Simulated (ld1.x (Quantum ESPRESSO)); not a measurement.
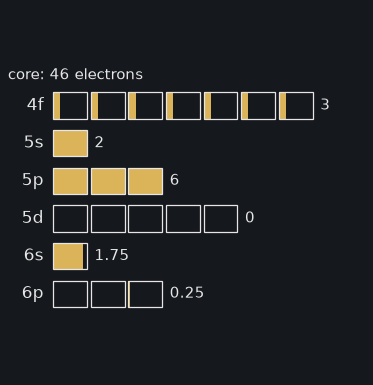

**Figure 1.** The valence shells of the reference configuration: a box for each of the 2l + 1 orbitals, shaded by the share of the shell that is filled, with the electron count at the right.

# Run report: Pr, pseudopotential generation

System: praseodymium (Pr, Z = 59), core [Kr] 4d10, reference valence 4f3 5s2 5p6 5d0 6s1.75 6p0.25, valence charge 13.
Method: PAW potential, LDA (PZ), scalar-relativistic, made with ld1.x (Quantum ESPRESSO) 7.5.

## Input
```
 &input
   title='Pr', zed=59., rel=1, dft='PZ', iswitch=3,
   config='[Xe] 4f3 5d0 6s1.75 6p0.25',
   nld=4, rlderiv=3.15, eminld=-5.0, emaxld=5.0, deld=0.02
 /
 &inputp
   pseudotype=3, lpaw=.true., tm=.true., lloc=-1, rcloc=2.30,
   nlcc=.true., new_core_ps=.true., rcore=0.60,
   which_augfun='PSQ', rmatch_augfun_nc=.true.,
   file_pseudopw='Pr.UPF', file_wfcaegen='ae.wfc', file_wfcncgen='nc.wfc', file_beta='beta', file_chi='chi', file_wfcusgen='us.wfc'
 /
8
5S  1  0   2.00   0.00  1.95  2.15  0.0
6S  2  0   1.75   0.00  1.95  2.15  0.0
5P  2  1   6.00   0.00  2.45  2.90  0.0
6P  3  1   0.25   0.00  2.45  2.90  0.0
5D  3  2   0.00   0.00  2.10  2.85  0.0
5D  3  2   0.00   0.60  2.10  2.85  0.0
4F  4  3   3.00   0.00  1.10  1.25  0.0
4F  4  3   0.00   0.20  1.10  1.25  0.0
 &test
   configts(1)='4f3 5s2 5p6 5d0 6s1.75 6p0.25'
 /
```

Run as:
```bash
ld1.x < Pr.in > Pr.out
```

## Output
```
     Program LD1 v.7.5
     --------------------------- All-electron run ----------------------------

     Pr
     scalar relativistic calculation

     atomic number is 59.00
     dft =PZ   lsd =0 sic =0 latt =0  beta=0.20 tr2=1.0E-14
     Exchange-correlation= PZ
                           (   1   1   0   0   0   0   0)
     mesh =1255 r(mesh) =  99.23220 a.u. xmin = -7.00 dx = 0.01250
     1 Ry =  13.60569312 eV, c = 137.03599908

     n l     nl                  e(Ry)          e(Ha)          e(eV)
     1 0     1S 1( 2.00)     -3070.4437     -1535.2219    -41775.5151
     2 0     2S 1( 2.00)      -494.0536      -247.0268     -6721.9421
     2 1     2P 1( 6.00)      -442.2792      -221.1396     -6017.5155
     3 0     3S 1( 2.00)      -106.5660       -53.2830     -1449.9042
     3 1     3P 1( 6.00)       -90.1668       -45.0834     -1226.7821
     4 0     4S 1( 2.00)       -21.1665       -10.5832      -287.9848
     4 1     4P 1( 6.00)       -15.8047        -7.9023      -215.0337
     3 2     3D 1(10.00)       -67.0867       -33.5433      -912.7606
     5 0     5S 1( 2.00)        -2.8986        -1.4493       -39.4378
     5 1     5P 1( 6.00)        -1.6052        -0.8026       -21.8404
     4 2     4D 1(10.00)        -8.1359        -4.0680      -110.6951
     4 3     4F 1( 3.00)        -0.1269        -0.0635        -1.7267
     5 2     5D 1( 0.00)        -0.1761        -0.0880        -2.3957
     6 0     6S 1( 1.75)        -0.2774        -0.1387        -3.7742
     6 1     6P 1( 0.25)        -0.1061        -0.0530        -1.4431

     final scf error:  2.4E-15 reached in  30 iterations

     Etot =  -18461.169285 Ry,   -9230.584642 Ha, -251177.003977 eV

     Ekin =   19603.416604 Ry,    9801.708302 Ha,  266718.070471 eV
     Encl =  -44801.823803 Ry,  -22400.911901 Ha, -609559.866010 eV
     Eh   =    7155.218757 Ry,    3577.609378 Ha,   97351.710635 eV
     Exc  =    -417.980842 Ry,    -208.990421 Ha,   -5686.919072 eV

     normalization and overlap integrals

     s(1S/1S) =  1.000000  <r> =   0.0241  <r2> =    0.0008  r(max) =   0.0153
     s(2S/2S) =  1.000000  <r> =   0.1031  <r2> =    0.0126  r(max) =   0.0872
     s(2P/2P) =  1.000000  <r> =   0.0906  <r2> =    0.0100  r(max) =   0.0705
     s(3S/3S) =  1.000000  <r> =   0.2727  <r2> =    0.0850  r(max) =   0.2491
     s(3P/3P) =  1.000000  <r> =   0.2707  <r2> =    0.0849  r(max) =   0.2429
     s(4S/4S) =  1.000000  <r> =   0.6228  <r2> =    0.4378  r(max) =   0.5755
     s(4P/4P) =  1.000000  <r> =   0.6598  <r2> =    0.4953  r(max) =   0.6050
     s(3D/3D) =  1.000000  <r> =   0.2476  <r2> =    0.0722  r(max) =   0.2014
     s(5S/5S) =  1.000000  <r> =   1.5057  <r2> =    2.5520  r(max) =   1.3464
     s(5P/5P) =  1.000000  <r> =   1.7681  <r2> =    3.5567  r(max) =   1.5257
     s(4D/4D) =  1.000000  <r> =   0.7277  <r2> =    0.6150  r(max) =   0.6360
     s(4F/4F) =  1.000001  <r> =   1.2010  <r2> =    2.1065  r(max) =   0.6942
     s(5D/5D) =  1.000000  <r> =   3.2521  <r2> =   13.0122  r(max) =   2.2761
     s(6S/6S) =  1.000000  <r> =   4.4141  <r2> =   22.1041  r(max) =   3.7527
     s(6P/6P) =  1.000000  <r> =   6.0635  <r2> =   42.0685  r(max) =   5.0655

     ------------------------ End of All-electron run ------------------------

     --------------------- Generating PAW atomic setup --------------------

      Generating local potential from pseudized AE potential:
      Matching radius rcloc =   2.3000

      Local pseudo, rcloc= 2.276 Estimated cut-off energy=     4.80 Ry

      Computing core charge for nlcc:

       r > 0.60 : true rho core
      Core charge pseudized with two Bessel functions
      Integrated core pseudo-charge :  21.27
      Wfc-us  5S rcutus= 2.165  Estimated cut-off energy=    11.42 Ry
      Wfc-us  6S rcutus= 2.165  Estimated cut-off energy=    22.09 Ry
      Wfc-us  5P rcutus= 2.923  Estimated cut-off energy=    10.08 Ry
      Wfc-us  6P rcutus= 2.923  Estimated cut-off energy=    18.78 Ry
      Wfc-us  5D rcutus= 2.850  Estimated cut-off energy=    13.91 Ry
      Wfc-us  5D rcutus= 2.850  Estimated cut-off energy=    17.52 Ry
      Wfc-us  4F rcutus= 1.249  Estimated cut-off energy=   100.18 Ry
      Wfc-us  4F rcutus= 1.249  Estimated cut-off energy=   101.97 Ry

     Required augmentation: PSQ   radius:    2.900000

     Q pseudized with Bessel functions
     Expected ecutrho=     517.8376 due to l1=  3   l2=  3

 %%%%%%%%%%%%%%%%%%%%%%%%%%%%%%%%%%%%%%%%%%%%%%%%%%%%%%%%%%%%%%%%%%%%%%%%%%%%%%
     Error in routine new_paw_hamiltonian (1):
     negative rho
 %%%%%%%%%%%%%%%%%%%%%%%%%%%%%%%%%%%%%%%%%%%%%%%%%%%%%%%%%%%%%%%%%%%%%%%%%%%%%%

     stopping ...
```

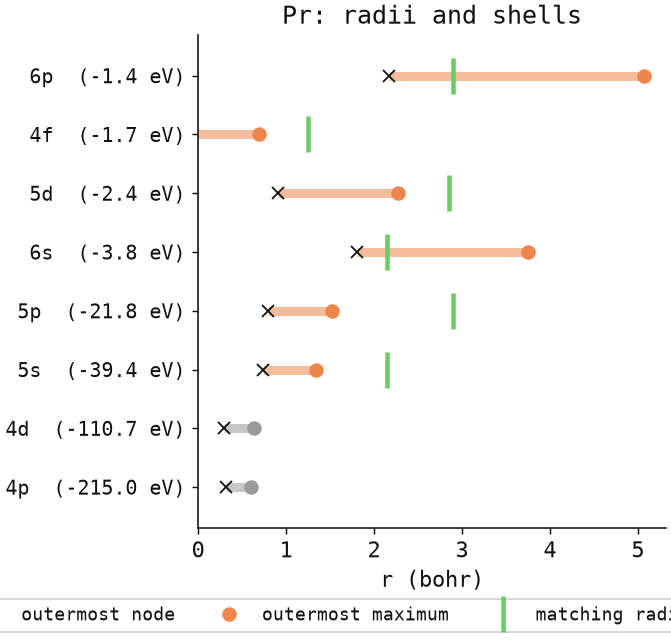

**Figure 2.** Outer shells of the all-electron reference atom: each bar runs from the outermost node (or the nucleus) to the outermost maximum of u(r); the tick is the radius chosen for the pseudo-wave. Shells without a tick have no pseudo-wave of their own. Levels, nodes and maxima are from ld1.x, scalar-relativistic.

- Radii against the shells: 5s: 2.15 bohr, outside the maximum; 5p: 2.90 bohr, outside the maximum; 6s: 2.15 bohr, between node and maximum; 5d: 2.85 bohr, outside the maximum; 4f: 1.25 bohr, outside the maximum; 6p: 2.90 bohr, between node and maximum.

## Outcome

| quantity | value |
| --- | --- |
| outcome | ended with an error |
| hardware | 1 CPU thread, shared host |

## What went wrong

The generator stopped with the message “new_paw_hamiltonian: negative rho”. In words: the spherical valence density built from the smooth waves and the augmentation charge turned negative at some radius.

Timing: the calculation behind this lasted 0.23 s of wall time on one thread (processor not recorded).
